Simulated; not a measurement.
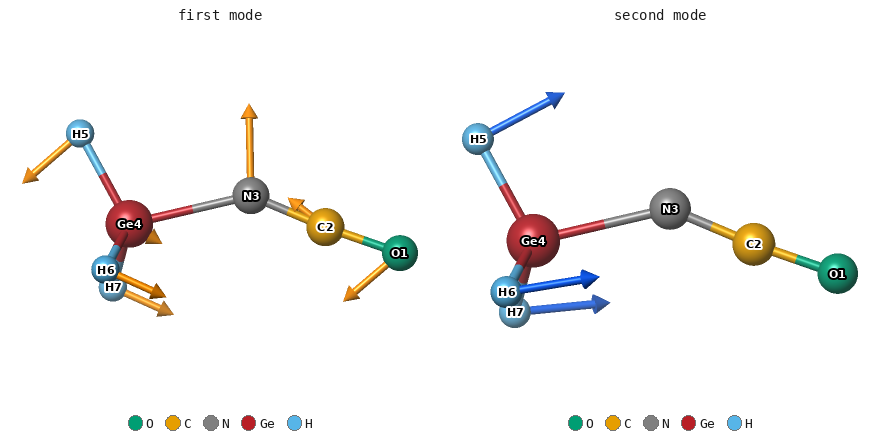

The system is CH₃GeNO, SMILES O=C=[N][GeH3]; the picture shows the reference structure; its two panels give the patterns of the first and the second mode as arrows. Coordinates scanned: (1) normal mode 2 (89 cm⁻¹); (2) normal mode 8 (862 cm⁻¹). Nothing is relaxed (straight displacements along the two mass-weighted modes). The grid has 9 × 9 points. Points are written as (first, second). Energies are in kcal/mol, from the lowest grid point. Computed with RKS B3LYP-D4/def2-TZVP.

Its coordinates:

```yaml
atoms:
  - { symbol: O, position_ang: [1.2402, -2.1597, 1.6418] }
  - { symbol: C, position_ang: [0.9698, -1.2054, 1.0204] }
  - { symbol: N, position_ang: [0.7636, -0.2017, 0.3980] }
  - { symbol: Ge, position_ang: [-0.5009, 0.7030, -0.5934] }
  - { symbol: H, position_ang: [0.1739, 2.0060, -1.0272] }
  - { symbol: H, position_ang: [-1.7126, 0.9635, 0.3119] }
  - { symbol: H, position_ang: [-0.8728, -0.1736, -1.7971] }
```

Range: normal mode 2 (89 cm⁻¹) from −2.47 to 2.47 amu½·Å; normal mode 8 (862 cm⁻¹) from −0.663 to 0.663 amu½·Å.

What will the energy surface look like?

Answer. The lowest grid point is at (0.00 amu½·Å, 0.000 amu½·Å). It is the only kind of minimum in the scanned range. The highest grid point, (2.47 amu½·Å, −0.663 amu½·Å), lies 29.6 kcal/mol above the lowest.

```
normal mode 8 (862 cm⁻¹) ↓, normal mode 2 (89 cm⁻¹) →  −2.47  −1.85  −1.23  −0.62  0.00  0.62  1.23  1.85  2.47
                                                0.663   22.1   17.0   14.7   14.1  13.9  14.0  14.7  16.9  22.0
                                                0.497   15.8   10.7    8.5    7.9   7.8   7.9   8.5  10.8  15.9
                                                0.332   11.4    6.3    4.2    3.5   3.4   3.5   4.3   6.6  11.8
                                                0.166    8.8    3.8    1.6    1.0   0.9   1.0   1.8   4.3   9.8
                                                0.000    8.2    3.1    0.9    0.1   0.0   0.2   1.1   3.9   9.8
                                               −0.166    9.7    4.4    2.0    1.1   0.9   1.1   2.3   5.4  11.8
                                               −0.332   13.2    7.6    4.9    3.8   3.5   3.9   5.3   8.9  15.8
                                               −0.497   18.8   12.9    9.8    8.5   8.1   8.5  10.3  14.3  21.7
                                               −0.663   26.5   20.2   16.7   15.1  14.7  15.2  17.2  21.7  29.6
```

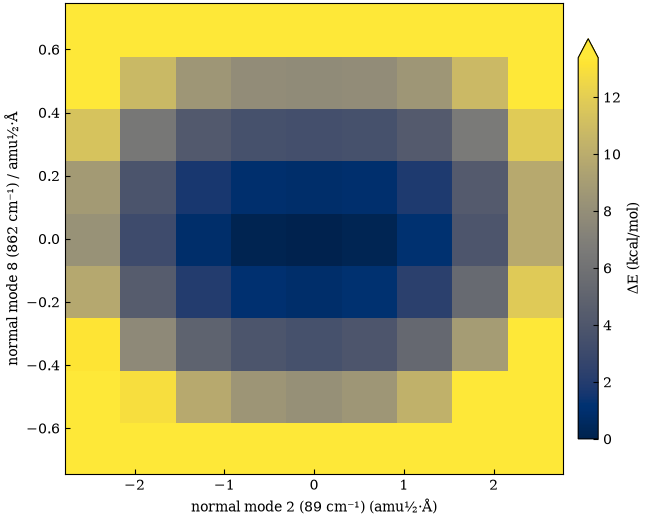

In the figure: one coloured cell a grid point, one colour for all values above the top of the scale.

Each point was launched as `dft run input.yaml --threads 1 --pin off --max-ram 2560MiB --backend cpu --events-out ev --progress --plain --runs-dir out`. The whole map (81 points run) took 13 min on 1 thread of Arm Neoverse V1, on a shared host.
